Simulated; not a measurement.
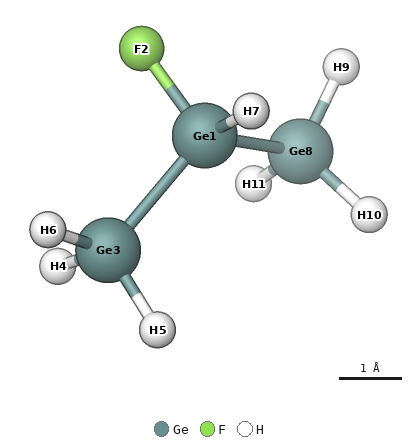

The starting structure (ball-and-stick view, seen at a tilt; atoms are numbered from 1 in the order of the input). Sticks mark near contacts. Bond lengths as drawn: F–Ge 1.78 Å, Ge–Ge 2.45 Å and Ge–H 1.55 to 1.56 Å.

# Molecular dynamics of Ge3H7F (part 1 of 2)

- system: Ge3H7F
- method: RKS PBE/def2-SVP

It belongs to a series of runs on one base structure; here: dynamics from the start. Figures and captions count atoms from 1; the log counts them from 0 in places.

### Input
```yaml
crystal:
  periodic: [false, false, false]
  atoms:
    - { symbol: Ge, position_ang: [0.080909, -0.142117, 0.06749] }
    - { symbol: F, position_ang: [0.33758, -0.542869, 1.780969] }
    - { symbol: Ge, position_ang: [2.32149, 0.131594, -0.878796] }
    - { symbol: H, position_ang: [3.111064, -1.194583, -0.74076] }
    - { symbol: H, position_ang: [2.207759, 0.494471, -2.384103] }
    - { symbol: H, position_ang: [3.086641, 1.260881, -0.14295] }
    - { symbol: H, position_ang: [-0.711695, 1.202688, 0.078884] }
    - { symbol: Ge, position_ang: [-1.258541, -1.970068, -0.857736] }
    - { symbol: H, position_ang: [-2.474863, -2.25188, 0.062465] }
    - { symbol: H, position_ang: [-1.768941, -1.569404, -2.269827] }
    - { symbol: H, position_ang: [-0.398205, -3.255013, -0.979435] }
basis:
  gaussian: { orbitals: def2-SVP }
hamiltonian:
  xc: pbe
md:
  timestep: 0.25
  n_steps: 150
  ensemble: nve
  temperature: 400.0
  initial_velocities: maxwell_boltzmann
  seed: 546935
```

Machine: 4 threads of Arm Neoverse V1, 24 GiB of memory available, shared host.

Launched with:
```bash
dft run input.yaml --threads 4 --pin off --max-ram 5120MiB --backend cpu --events-out ev --progress --plain --runs-dir out
```

### Output
```
Engine: dft, aarch64-unknown-linux-gnu
Functional definition: PBE
  parameter kappa = 0.804
  parameter beta = 0.06672455060314922
  exchange = pbe_x(kappa = kappa, mu = beta*pi^2/3)
  correlation = pbe_c(beta = beta)
1607 factors; their error is unknown
mean field evaluation 1: about -172331.3797 eV, gradient 4.7e1 eV
mean field evaluation 2: about -172317.6131 eV, gradient 1.1e2 eV
mean field evaluation 4: about -172334.5082 eV, gradient 4.6e0 eV
mean field evaluation 8: about -172334.4273 eV, gradient 9.9e-2 eV
mean field evaluation 16: about -172334.4273 eV, gradient 1.9e-5 eV
mean field -172334.42733107 eV, -6333.1733919464 hartree, gradient 1.9e-5 eV, S^2 0.000000; 0 other end points of the search recorded, 0 dependent functions left out
the calculation of the forces begins
reference -172334.42737501 eV, -6333.1733935611 hartree; 56, 56 occupied and 89, 89 virtual orbitals, 1607 factors
md step     0: t =     0.00 fs  T =   400.0 K  F+E_penalty+E_count = -172334.42733107 eV  E_kin = 0.465336 eV  conserved = -172333.96199507 eV  (26 SCF iters)
these checks for a lower state are left out or cut short: starts, cluster_reference, orbital_swaps, neighbouring_geometries, increment
1607 factors; their error is unknown
mean field -172334.42487500 eV, -6333.1733016877 hartree, gradient 3.9e-5 eV, S^2 0.000000; 0 other end points of the search recorded, 0 dependent functions left out
the calculation of the forces begins
reference -172334.42491893 eV, -6333.1733033018 hartree; 56, 56 occupied and 89, 89 virtual orbitals, 1607 factors
md step     1: t =     0.25 fs  T =   397.9 K  F+E_penalty+E_count = -172334.42487500 eV  E_kin = 0.462898 eV  conserved = -172333.96197726 eV  (27 SCF iters)
[... from here on the SCF iterations and repeated set-up lines of each step are left out, up to the last step ...]
md step     2: t =     0.50 fs  T =   392.2 K  F+E_penalty+E_count = -172334.41825700 eV  E_kin = 0.456305 eV  conserved = -172333.96195188 eV  (26 SCF iters)
md step     3: t =     0.75 fs  T =   383.3 K  F+E_penalty+E_count = -172334.40783630 eV  E_kin = 0.445916 eV  conserved = -172333.96192035 eV  (26 SCF iters)
md step     4: t =     1.00 fs  T =   371.5 K  F+E_penalty+E_count = -172334.39407245 eV  E_kin = 0.432188 eV  conserved = -172333.96188440 eV  (26 SCF iters)
md step     5: t =     1.25 fs  T =   357.3 K  F+E_penalty+E_count = -172334.37750089 eV  E_kin = 0.415654 eV  conserved = -172333.96184648 eV  (26 SCF iters)
md step     6: t =     1.50 fs  T =   341.2 K  F+E_penalty+E_count = -172334.35870591 eV  E_kin = 0.396900 eV  conserved = -172333.96180619 eV  (26 SCF iters)
md step     7: t =     1.75 fs  T =   323.7 K  F+E_penalty+E_count = -172334.33830419 eV  E_kin = 0.376538 eV  conserved = -172333.96176592 eV  (26 SCF iters)
md step     8: t =     2.00 fs  T =   305.3 K  F+E_penalty+E_count = -172334.31692086 eV  E_kin = 0.355194 eV  conserved = -172333.96172735 eV  (26 SCF iters)
md step     9: t =     2.25 fs  T =   286.7 K  F+E_penalty+E_count = -172334.29516983 eV  E_kin = 0.333480 eV  conserved = -172333.96168946 eV  (26 SCF iters)
md step    10: t =     2.50 fs  T =   268.2 K  F+E_penalty+E_count = -172334.27364403 eV  E_kin = 0.311989 eV  conserved = -172333.96165485 eV  (25 SCF iters)
md step    11: t =     2.75 fs  T =   250.4 K  F+E_penalty+E_count = -172334.25289488 eV  E_kin = 0.291272 eV  conserved = -172333.96162293 eV  (26 SCF iters)
md step    12: t =     3.00 fs  T =   233.7 K  F+E_penalty+E_count = -172334.23342569 eV  E_kin = 0.271831 eV  conserved = -172333.96159498 eV  (23 SCF iters)
md step    13: t =     3.25 fs  T =   218.4 K  F+E_penalty+E_count = -172334.21567921 eV  E_kin = 0.254108 eV  conserved = -172333.96157127 eV  (22 SCF iters)
md step    14: t =     3.50 fs  T =   205.0 K  F+E_penalty+E_count = -172334.20003131 eV  E_kin = 0.238479 eV  conserved = -172333.96155245 eV  (22 SCF iters)
md step    15: t =     3.75 fs  T =   193.6 K  F+E_penalty+E_count = -172334.18678416 eV  E_kin = 0.225246 eV  conserved = -172333.96153831 eV  (22 SCF iters)
md step    16: t =     4.00 fs  T =   184.5 K  F+E_penalty+E_count = -172334.17616387 eV  E_kin = 0.214635 eV  conserved = -172333.96152921 eV  (22 SCF iters)
md step    17: t =     4.25 fs  T =   177.8 K  F+E_penalty+E_count = -172334.16831743 eV  E_kin = 0.206792 eV  conserved = -172333.96152496 eV  (23 SCF iters)
md step    18: t =     4.50 fs  T =   173.5 K  F+E_penalty+E_count = -172334.16331324 eV  E_kin = 0.201788 eV  conserved = -172333.96152557 eV  (22 SCF iters)
md step    19: t =     4.75 fs  T =   171.6 K  F+E_penalty+E_count = -172334.16114206 eV  E_kin = 0.199611 eV  conserved = -172333.96153079 eV  (22 SCF iters)
md step    20: t =     5.00 fs  T =   172.1 K  F+E_penalty+E_count = -172334.16172009 eV  E_kin = 0.200180 eV  conserved = -172333.96154049 eV  (22 SCF iters)
md step    21: t =     5.25 fs  T =   174.8 K  F+E_penalty+E_count = -172334.16489277 eV  E_kin = 0.203338 eV  conserved = -172333.96155448 eV  (27 SCF iters)
md step    22: t =     5.50 fs  T =   179.5 K  F+E_penalty+E_count = -172334.17043906 eV  E_kin = 0.208867 eV  conserved = -172333.96157186 eV  (22 SCF iters)
md step    23: t =     5.75 fs  T =   186.1 K  F+E_penalty+E_count = -172334.17807891 eV  E_kin = 0.216486 eV  conserved = -172333.96159287 eV  (22 SCF iters)
md step    24: t =     6.00 fs  T =   194.1 K  F+E_penalty+E_count = -172334.18747760 eV  E_kin = 0.225861 eV  conserved = -172333.96161685 eV  (22 SCF iters)
md step    25: t =     6.25 fs  T =   203.4 K  F+E_penalty+E_count = -172334.19825366 eV  E_kin = 0.236610 eV  conserved = -172333.96164348 eV  (26 SCF iters)
md step    26: t =     6.50 fs  T =   213.4 K  F+E_penalty+E_count = -172334.20998528 eV  E_kin = 0.248313 eV  conserved = -172333.96167201 eV  (26 SCF iters)
md step    27: t =     6.75 fs  T =   223.9 K  F+E_penalty+E_count = -172334.22221901 eV  E_kin = 0.260517 eV  conserved = -172333.96170227 eV  (27 SCF iters)
md step    28: t =     7.00 fs  T =   234.4 K  F+E_penalty+E_count = -172334.23447605 eV  E_kin = 0.272743 eV  conserved = -172333.96173283 eV  (26 SCF iters)
md step    29: t =     7.25 fs  T =   244.6 K  F+E_penalty+E_count = -172334.24626559 eV  E_kin = 0.284501 eV  conserved = -172333.96176507 eV  (27 SCF iters)
md step    30: t =     7.50 fs  T =   253.8 K  F+E_penalty+E_count = -172334.25708880 eV  E_kin = 0.295292 eV  conserved = -172333.96179713 eV  (26 SCF iters)
md step    31: t =     7.75 fs  T =   261.9 K  F+E_penalty+E_count = -172334.26645472 eV  E_kin = 0.304626 eV  conserved = -172333.96182827 eV  (27 SCF iters)
md step    32: t =     8.00 fs  T =   268.2 K  F+E_penalty+E_count = -172334.27389148 eV  E_kin = 0.312035 eV  conserved = -172333.96185685 eV  (27 SCF iters)
md step    33: t =     8.25 fs  T =   272.6 K  F+E_penalty+E_count = -172334.27896519 eV  E_kin = 0.317081 eV  conserved = -172333.96188383 eV  (26 SCF iters)
md step    34: t =     8.50 fs  T =   274.5 K  F+E_penalty+E_count = -172334.28129077 eV  E_kin = 0.319385 eV  conserved = -172333.96190616 eV  (26 SCF iters)
md step    35: t =     8.75 fs  T =   273.9 K  F+E_penalty+E_count = -172334.28055699 eV  E_kin = 0.318634 eV  conserved = -172333.96192289 eV  (27 SCF iters)
md step    36: t =     9.00 fs  T =   270.4 K  F+E_penalty+E_count = -172334.27654470 eV  E_kin = 0.314612 eV  conserved = -172333.96193278 eV  (27 SCF iters)
md step    37: t =     9.25 fs  T =   264.1 K  F+E_penalty+E_count = -172334.26914828 eV  E_kin = 0.307214 eV  conserved = -172333.96193460 eV  (27 SCF iters)
md step    38: t =     9.50 fs  T =   254.8 K  F+E_penalty+E_count = -172334.25839593 eV  E_kin = 0.296469 eV  conserved = -172333.96192694 eV  (26 SCF iters)
md step    39: t =     9.75 fs  T =   242.9 K  F+E_penalty+E_count = -172334.24446821 eV  E_kin = 0.282559 eV  conserved = -172333.96190890 eV  (27 SCF iters)
md step    40: t =    10.00 fs  T =   228.5 K  F+E_penalty+E_count = -172334.22771103 eV  E_kin = 0.265831 eV  conserved = -172333.96187993 eV  (27 SCF iters)
md step    41: t =    10.25 fs  T =   212.1 K  F+E_penalty+E_count = -172334.20864156 eV  E_kin = 0.246802 eV  conserved = -172333.96184006 eV  (26 SCF iters)
md step    42: t =    10.50 fs  T =   194.4 K  F+E_penalty+E_count = -172334.18794424 eV  E_kin = 0.226154 eV  conserved = -172333.96179034 eV  (28 SCF iters)
md step    43: t =    10.75 fs  T =   176.0 K  F+E_penalty+E_count = -172334.16645365 eV  E_kin = 0.204721 eV  conserved = -172333.96173259 eV  (26 SCF iters)
md step    44: t =    11.00 fs  T =   157.7 K  F+E_penalty+E_count = -172334.14512445 eV  E_kin = 0.183454 eV  conserved = -172333.96167014 eV  (26 SCF iters)
md step    45: t =    11.25 fs  T =   140.4 K  F+E_penalty+E_count = -172334.12498447 eV  E_kin = 0.163378 eV  conserved = -172333.96160601 eV  (26 SCF iters)
md step    46: t =    11.50 fs  T =   125.1 K  F+E_penalty+E_count = -172334.10707855 eV  E_kin = 0.145534 eV  conserved = -172333.96154416 eV  (26 SCF iters)
md step    47: t =    11.75 fs  T =   112.5 K  F+E_penalty+E_count = -172334.09240232 eV  E_kin = 0.130913 eV  conserved = -172333.96148980 eV  (22 SCF iters)
md step    48: t =    12.00 fs  T =   103.5 K  F+E_penalty+E_count = -172334.08182942 eV  E_kin = 0.120383 eV  conserved = -172333.96144680 eV  (23 SCF iters)
md step    49: t =    12.25 fs  T =    98.5 K  F+E_penalty+E_count = -172334.07604569 eV  E_kin = 0.114627 eV  conserved = -172333.96141918 eV  (20 SCF iters)
md step    50: t =    12.50 fs  T =    98.1 K  F+E_penalty+E_count = -172334.07549089 eV  E_kin = 0.114081 eV  conserved = -172333.96140951 eV  (20 SCF iters)
md step    51: t =    12.75 fs  T =   102.2 K  F+E_penalty+E_count = -172334.08031905 eV  E_kin = 0.118900 eV  conserved = -172333.96141893 eV  (20 SCF iters)
md step    52: t =    13.00 fs  T =   110.8 K  F+E_penalty+E_count = -172334.09038066 eV  E_kin = 0.128934 eV  conserved = -172333.96144679 eV  (19 SCF iters)
md step    53: t =    13.25 fs  T =   123.6 K  F+E_penalty+E_count = -172334.10523087 eV  E_kin = 0.143739 eV  conserved = -172333.96149139 eV  (22 SCF iters)
md step    54: t =    13.50 fs  T =   139.8 K  F+E_penalty+E_count = -172334.12416007 eV  E_kin = 0.162611 eV  conserved = -172333.96154912 eV  (22 SCF iters)
md step    55: t =    13.75 fs  T =   158.7 K  F+E_penalty+E_count = -172334.14624624 eV  E_kin = 0.184631 eV  conserved = -172333.96161508 eV  (26 SCF iters)
md step    56: t =    14.00 fs  T =   179.4 K  F+E_penalty+E_count = -172334.17042413 eV  E_kin = 0.208738 eV  conserved = -172333.96168582 eV  (26 SCF iters)
md step    57: t =    14.25 fs  T =   201.0 K  F+E_penalty+E_count = -172334.19555511 eV  E_kin = 0.233799 eV  conserved = -172333.96175595 eV  (27 SCF iters)
md step    58: t =    14.50 fs  T =   222.4 K  F+E_penalty+E_count = -172334.22050299 eV  E_kin = 0.258682 eV  conserved = -172333.96182074 eV  (26 SCF iters)
md step    59: t =    14.75 fs  T =   242.7 K  F+E_penalty+E_count = -172334.24420162 eV  E_kin = 0.282324 eV  conserved = -172333.96187775 eV  (26 SCF iters)
md step    60: t =    15.00 fs  T =   261.1 K  F+E_penalty+E_count = -172334.26570649 eV  E_kin = 0.303783 eV  conserved = -172333.96192395 eV  (27 SCF iters)
md step    61: t =    15.25 fs  T =   277.0 K  F+E_penalty+E_count = -172334.28423695 eV  E_kin = 0.322279 eV  conserved = -172333.96195788 eV  (26 SCF iters)
md step    62: t =    15.50 fs  T =   289.9 K  F+E_penalty+E_count = -172334.29920041 eV  E_kin = 0.337221 eV  conserved = -172333.96197923 eV  (26 SCF iters)
md step    63: t =    15.75 fs  T =   299.3 K  F+E_penalty+E_count = -172334.31020192 eV  E_kin = 0.348213 eV  conserved = -172333.96198842 eV  (26 SCF iters)
md step    64: t =    16.00 fs  T =   305.2 K  F+E_penalty+E_count = -172334.31704117 eV  E_kin = 0.355055 eV  conserved = -172333.96198587 eV  (26 SCF iters)
md step    65: t =    16.25 fs  T =   307.5 K  F+E_penalty+E_count = -172334.31970136 eV  E_kin = 0.357728 eV  conserved = -172333.96197316 eV  (27 SCF iters)
md step    66: t =    16.50 fs  T =   306.3 K  F+E_penalty+E_count = -172334.31832919 eV  E_kin = 0.356377 eV  conserved = -172333.96195237 eV  (26 SCF iters)
md step    67: t =    16.75 fs  T =   302.0 K  F+E_penalty+E_count = -172334.31320947 eV  E_kin = 0.351285 eV  conserved = -172333.96192442 eV  (26 SCF iters)
md step    68: t =    17.00 fs  T =   294.7 K  F+E_penalty+E_count = -172334.30474148 eV  E_kin = 0.342850 eV  conserved = -172333.96189128 eV  (26 SCF iters)
md step    69: t =    17.25 fs  T =   285.0 K  F+E_penalty+E_count = -172334.29341096 eV  E_kin = 0.331556 eV  conserved = -172333.96185464 eV  (26 SCF iters)
md step    70: t =    17.50 fs  T =   273.3 K  F+E_penalty+E_count = -172334.27976575 eV  E_kin = 0.317949 eV  conserved = -172333.96181709 eV  (26 SCF iters)
md step    71: t =    17.75 fs  T =   260.1 K  F+E_penalty+E_count = -172334.26438754 eV  E_kin = 0.302610 eV  conserved = -172333.96177765 eV  (26 SCF iters)
md step    72: t =    18.00 fs  T =   246.0 K  F+E_penalty+E_count = -172334.24787755 eV  E_kin = 0.286138 eV  conserved = -172333.96173928 eV  (26 SCF iters)
md step    73: t =    18.25 fs  T =   231.3 K  F+E_penalty+E_count = -172334.23083139 eV  E_kin = 0.269128 eV  conserved = -172333.96170331 eV  (26 SCF iters)
md step    74: t =    18.50 fs  T =   216.7 K  F+E_penalty+E_count = -172334.21382181 eV  E_kin = 0.252153 eV  conserved = -172333.96166876 eV  (26 SCF iters)
md step    75: t =    18.75 fs  T =   202.7 K  F+E_penalty+E_count = -172334.19738944 eV  E_kin = 0.235752 eV  conserved = -172333.96163760 eV  (26 SCF iters)
md step    76: t =    19.00 fs  T =   189.5 K  F+E_penalty+E_count = -172334.18202548 eV  E_kin = 0.220416 eV  conserved = -172333.96160950 eV  (26 SCF iters)
md step    77: t =    19.25 fs  T =   177.6 K  F+E_penalty+E_count = -172334.16816610 eV  E_kin = 0.206580 eV  conserved = -172333.96158607 eV  (22 SCF iters)
md step    78: t =    19.50 fs  T =   167.3 K  F+E_penalty+E_count = -172334.15618118 eV  E_kin = 0.194614 eV  conserved = -172333.96156722 eV  (22 SCF iters)
md step    79: t =    19.75 fs  T =   158.9 K  F+E_penalty+E_count = -172334.14637069 eV  E_kin = 0.184817 eV  conserved = -172333.96155326 eV  (22 SCF iters)
md step    80: t =    20.00 fs  T =   152.5 K  F+E_penalty+E_count = -172334.13895998 eV  E_kin = 0.177416 eV  conserved = -172333.96154388 eV  (23 SCF iters)
md step    81: t =    20.25 fs  T =   148.3 K  F+E_penalty+E_count = -172334.13409904 eV  E_kin = 0.172560 eV  conserved = -172333.96153930 eV  (23 SCF iters)
md step    82: t =    20.50 fs  T =   146.4 K  F+E_penalty+E_count = -172334.13186136 eV  E_kin = 0.170322 eV  conserved = -172333.96153943 eV  (23 SCF iters)
md step    83: t =    20.75 fs  T =   146.7 K  F+E_penalty+E_count = -172334.13224546 eV  E_kin = 0.170701 eV  conserved = -172333.96154409 eV  (22 SCF iters)
md step    84: t =    21.00 fs  T =   149.2 K  F+E_penalty+E_count = -172334.13517761 eV  E_kin = 0.173625 eV  conserved = -172333.96155302 eV  (22 SCF iters)
md step    85: t =    21.25 fs  T =   153.8 K  F+E_penalty+E_count = -172334.14051555 eV  E_kin = 0.178950 eV  conserved = -172333.96156589 eV  (22 SCF iters)
md step    86: t =    21.50 fs  T =   160.3 K  F+E_penalty+E_count = -172334.14805345 eV  E_kin = 0.186471 eV  conserved = -172333.96158249 eV  (22 SCF iters)
md step    87: t =    21.75 fs  T =   168.4 K  F+E_penalty+E_count = -172334.15752707 eV  E_kin = 0.195925 eV  conserved = -172333.96160238 eV  (22 SCF iters)
md step    88: t =    22.00 fs  T =   177.9 K  F+E_penalty+E_count = -172334.16861987 eV  E_kin = 0.206995 eV  conserved = -172333.96162506 eV  (27 SCF iters)
md step    89: t =    22.25 fs  T =   188.5 K  F+E_penalty+E_count = -172334.18096994 eV  E_kin = 0.219320 eV  conserved = -172333.96165039 eV  (26 SCF iters)
md step    90: t =    22.50 fs  T =   199.9 K  F+E_penalty+E_count = -172334.19417617 eV  E_kin = 0.232498 eV  conserved = -172333.96167792 eV  (26 SCF iters)
md step    91: t =    22.75 fs  T =   211.5 K  F+E_penalty+E_count = -172334.20780565 eV  E_kin = 0.246099 eV  conserved = -172333.96170714 eV  (27 SCF iters)
md step    92: t =    23.00 fs  T =   223.2 K  F+E_penalty+E_count = -172334.22139978 eV  E_kin = 0.259664 eV  conserved = -172333.96173605 eV  (26 SCF iters)
md step    93: t =    23.25 fs  T =   234.4 K  F+E_penalty+E_count = -172334.23448835 eV  E_kin = 0.272722 eV  conserved = -172333.96176674 eV  (26 SCF iters)
md step    94: t =    23.50 fs  T =   244.8 K  F+E_penalty+E_count = -172334.24659107 eV  E_kin = 0.284793 eV  conserved = -172333.96179784 eV  (26 SCF iters)
md step    95: t =    23.75 fs  T =   253.9 K  F+E_penalty+E_count = -172334.25723111 eV  E_kin = 0.295403 eV  conserved = -172333.96182791 eV  (26 SCF iters)
md step    96: t =    24.00 fs  T =   261.4 K  F+E_penalty+E_count = -172334.26594820 eV  E_kin = 0.304091 eV  conserved = -172333.96185675 eV  (26 SCF iters)
md step    97: t =    24.25 fs  T =   266.8 K  F+E_penalty+E_count = -172334.27230883 eV  E_kin = 0.310426 eV  conserved = -172333.96188239 eV  (26 SCF iters)
md step    98: t =    24.50 fs  T =   269.9 K  F+E_penalty+E_count = -172334.27592615 eV  E_kin = 0.314021 eV  conserved = -172333.96190547 eV  (26 SCF iters)
md step    99: t =    24.75 fs  T =   270.4 K  F+E_penalty+E_count = -172334.27647170 eV  E_kin = 0.314548 eV  conserved = -172333.96192387 eV  (26 SCF iters)
md step   100: t =    25.00 fs  T =   268.0 K  F+E_penalty+E_count = -172334.27369740 eV  E_kin = 0.311761 eV  conserved = -172333.96193635 eV  (26 SCF iters)
md step   101: t =    25.25 fs  T =   262.6 K  F+E_penalty+E_count = -172334.26745391 eV  E_kin = 0.305513 eV  conserved = -172333.96194134 eV  (26 SCF iters)
md step   102: t =    25.50 fs  T =   254.2 K  F+E_penalty+E_count = -172334.25771140 eV  E_kin = 0.295773 eV  conserved = -172333.96193812 eV  (26 SCF iters)
md step   103: t =    25.75 fs  T =   243.0 K  F+E_penalty+E_count = -172334.24457610 eV  E_kin = 0.282651 eV  conserved = -172333.96192532 eV  (27 SCF iters)
md step   104: t =    26.00 fs  T =   229.0 K  F+E_penalty+E_count = -172334.22830641 eV  E_kin = 0.266404 eV  conserved = -172333.96190240 eV  (26 SCF iters)
md step   105: t =    26.25 fs  T =   212.7 K  F+E_penalty+E_count = -172334.20932166 eV  E_kin = 0.247453 eV  conserved = -172333.96186900 eV  (26 SCF iters)
md step   106: t =    26.50 fs  T =   194.6 K  F+E_penalty+E_count = -172334.18820396 eV  E_kin = 0.226378 eV  conserved = -172333.96182556 eV  (26 SCF iters)
md step   107: t =    26.75 fs  T =   175.3 K  F+E_penalty+E_count = -172334.16568948 eV  E_kin = 0.203916 eV  conserved = -172333.96177328 eV  (26 SCF iters)
md step   108: t =    27.00 fs  T =   155.5 K  F+E_penalty+E_count = -172334.14264765 eV  E_kin = 0.180933 eV  conserved = -172333.96171427 eV  (26 SCF iters)
md step   109: t =    27.25 fs  T =   136.2 K  F+E_penalty+E_count = -172334.12004804 eV  E_kin = 0.158396 eV  conserved = -172333.96165233 eV  (28 SCF iters)
md step   110: t =    27.50 fs  T =   118.0 K  F+E_penalty+E_count = -172334.09890991 eV  E_kin = 0.137321 eV  conserved = -172333.96158938 eV  (26 SCF iters)
md step   111: t =    27.75 fs  T =   102.1 K  F+E_penalty+E_count = -172334.08024967 eV  E_kin = 0.118719 eV  conserved = -172333.96153046 eV  (23 SCF iters)
md step   112: t =    28.00 fs  T =    89.0 K  F+E_penalty+E_count = -172334.06501263 eV  E_kin = 0.103533 eV  conserved = -172333.96147983 eV  (22 SCF iters)
md step   113: t =    28.25 fs  T =    79.6 K  F+E_penalty+E_count = -172334.05400750 eV  E_kin = 0.092566 eV  conserved = -172333.96144176 eV  (22 SCF iters)
md step   114: t =    28.50 fs  T =    74.3 K  F+E_penalty+E_count = -172334.04784350 eV  E_kin = 0.086424 eV  conserved = -172333.96141901 eV  (22 SCF iters)
```

Time and hardware: the PBE/def2-SVP dynamics run behind this (11 atoms in its input) took 4.3 min of wall time on 4 threads of Arm Neoverse V1. The machine was shared with other jobs. The program was a development build.
